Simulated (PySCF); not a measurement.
**CH5N (methylamine): levels of theory compared**

Aim: a comparison of 6 runs (M06-2X/STO-6G, r2SCAN/STO-6G, wB97X-V/STO-6G, UMP2/STO-6G, NEVPT2(2,2)/STO-6G, UCCSD(T)/STO-6G) of CH5N (methylamine). 

The results are computed with PySCF 2.14.0.

### 1 The molecule

The species is CH5N (7 atoms), meant as a singlet with charge 0. SMILES: `CN`. The C1–H4 distance was set to 1.639 Å, away from the relaxed value. At this shape a bond of the SMILES string is far longer than usual.

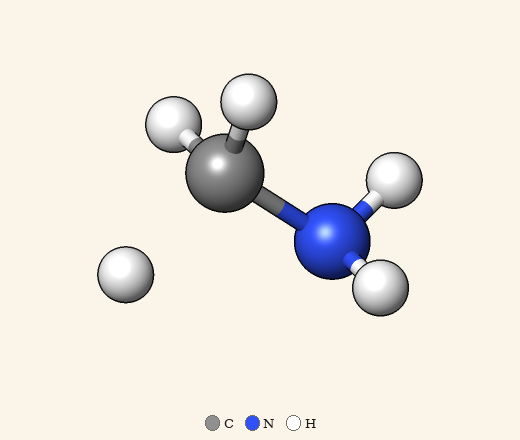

The structure, seen from a chosen angle (carbon grey, nitrogen blue, hydrogen white).

### 2 A single-point energy at M06-2X/STO-6G (run 1)

Input file input.py:

```python
from pyscf import gto, dft

mol = gto.M(
    atom='''
C   -0.547105   0.137767   0.184029
N    0.728295   0.667067   0.636029
H   -1.057705  -0.530233   0.893029
H   -0.327200  -0.690700  -1.212500
H   -1.223805   0.965467  -0.039971
H    1.374695  -0.084433   0.839029
H    0.612995   1.191967   1.493429
''',
    verbose=3,
    charge=0,
    max_memory=1860,
    basis='sto-6g',
    spin=0,
)

mf = dft.RKS(mol)
mf.xc = 'm06-2x'
mf.grids.level = 5
mf.conv_tol = 1e-10
mf.kernel()
if not mf.converged:
    mf = mf.newton().run(mf.mo_coeff, mf.mo_occ)

etot = mf.e_tot
print('E(%s) = %.9f' % ('M06-2X', etot))
```

Run with:

```console
$ OMP_NUM_THREADS=1 python input.py
```

Standard output:

```text
converged SCF energy = -95.4062314912993
E(M06-2X) = -95.406231491
```

Wall time 7.2 s (1 thread of Arm Neoverse N1, shared host); peak memory 0.19 GiB.

### 3 A single-point energy at r2SCAN/STO-6G (run 2)

Input file calc.py:

```python
from pyscf import gto, dft

molecule = gto.Mole()
molecule.atom = '''
C   -0.547105   0.137767   0.184029
N    0.728295   0.667067   0.636029
H   -1.057705  -0.530233   0.893029
H   -0.327200  -0.690700  -1.212500
H   -1.223805   0.965467  -0.039971
H    1.374695  -0.084433   0.839029
H    0.612995   1.191967   1.493429
'''
molecule.basis = 'sto-6g'
molecule.charge = 0
molecule.max_memory = 1860
molecule.verbose = 3
molecule.build()

mf = dft.RKS(molecule, xc='r2scan')
mf.conv_tol = 1e-10
mf.grids.level = 5
mf.kernel()
if not mf.converged:
    mf = mf.newton().run(mf.mo_coeff, mf.mo_occ)

e_final = mf.e_tot
print(f'total energy: {e_final:.8f} hartree')
```

Run with:

```console
$ OMP_NUM_THREADS=1 python calc.py
```

Standard output:

```text
converged SCF energy = -95.4097104271637
total energy: -95.40971043 hartree
```

Wall time 6.9 s (1 thread of Arm Neoverse N1, shared host); peak memory 0.19 GiB.

Runs 3 to 5 aren't shown in full; the table further down has their settings and results.

### 4 A single-point energy at UCCSD(T)/STO-6G (run 6)

Input file input.py:

```python
from pyscf import gto, scf, cc

molecule = gto.Mole()
molecule.atom = '''
C   -0.547105   0.137767   0.184029
N    0.728295   0.667067   0.636029
H   -1.057705  -0.530233   0.893029
H   -0.327200  -0.690700  -1.212500
H   -1.223805   0.965467  -0.039971
H    1.374695  -0.084433   0.839029
H    0.612995   1.191967   1.493429
'''
molecule.verbose = 4
molecule.charge = 0
molecule.max_memory = 1860
molecule.basis = 'sto-6g'
molecule.build()

mf = scf.UHF(molecule)
mf.conv_tol = 1e-10
mf.kernel()
if not mf.converged:
    mf = mf.newton().run(mf.mo_coeff, mf.mo_occ)
for _ in range(3):
    mo, _, stable, _ = mf.stability(return_status=True)
    if stable:
        break
    mf.kernel(mf.make_rdm1(mo, mf.mo_occ))

mycc = cc.CCSD(mf, frozen=2)
mycc.kernel()
e_t = mycc.ccsd_t()
energy = mycc.e_tot + e_t
print('Final energy', energy)
```

Run with:

```console
$ OMP_NUM_THREADS=1 python input.py
```

Standard output:

```text
PySCF version 2.14.0

[... 91 lines left out ...]
converged SCF energy = -94.8197213533593  <S^2> = 2.331646e-11  2S+1 = 1
[... 76 lines left out ...]
converged SCF energy = -94.8231780309406  <S^2> = 0.24705008  2S+1 = 1.4100356
[... 14 lines left out ...]
Init t2, MP2 energy = -0.10468561081943
[... 14 lines left out ...]
UCCSD converged
[... 2 lines left out ...]
Final energy -94.98950856066661
```

Wall time 1.6 s (1 thread of Arm Neoverse N1, shared host); peak memory 0.12 GiB.

### 5 All runs side by side

| run | level | nlc grid | integration grid | energy (Eh) | dipole moment (D) of the reference | HOMO energy (eV) | LUMO energy (eV) | wall time |
| --- | --- | --- | --- | --- | --- | --- | --- | --- |
| 1 | M06-2X/STO-6G | – | 5 | -95.406231 | 1.63 | -5.66 | 5.11 | 7.2 s |
| 2 | r2SCAN/STO-6G | – | 5 | -95.409710 | 1.67 | -2.73 | 2.74 | 6.9 s |
| 3 | wB97X-V/STO-6G | 1 | 5 | -95.433422 | 1.63 | -6.64 | 6.36 | 42 s |
| 4 | UMP2/STO-6G | – | – | -94.927864 | 1.63 | -8.60 | 9.22 | 1.4 s |
| 5 | NEVPT2(2,2)/STO-6G | – | – | -94.959599 | 1.64 | -8.64 | 8.79 | 1.4 s |
| 6 | UCCSD(T)/STO-6G | – | – | -94.989509 | 1.63 | -8.60 | 9.22 | 1.6 s |

### 6 Outcome

| quantity | value |
| --- | --- |
| run 6: total energy | -94.98951 Eh |
| run 6: dipole moment (Hartree–Fock density) | 1.63 D |
| run 6: HOMO energy (Hartree–Fock orbitals) | -8.60 eV |
| run 6: LUMO energy (Hartree–Fock orbitals) | 9.22 eV |
| run 6: HOMO–LUMO gap (Hartree–Fock orbitals) | 17.82 eV |
| run 6: correlation energy (2 core orbitals frozen) | -166.3 mEh |
| run 6: (T) correction | -1.23 mEh |
| run 6: ⟨S²⟩ of the reference determinant | 0.247 |
| run 6: T1 diagnostic | 0.052 |

**Reading.** Over runs 1, 2, 3 the dipole moment (its size) runs from 1.63 D (wB97X-V/STO-6G) to 1.67 D (r2SCAN/STO-6G). Over runs 1, 2, 3 the HOMO–LUMO gap runs from 5.47 eV (r2SCAN/STO-6G) to 12.99 eV (wB97X-V/STO-6G). Totals of different functionals can't be ranked against each other. In runs 1, 2, 3, 4, 5, 6 the basis is minimal, so the values are rough. Spin contamination of the reference: run 4 ⟨S²⟩ = 0.25, run 6 ⟨S²⟩ = 0.25. All runs together took 60 s, the longest 42 s.
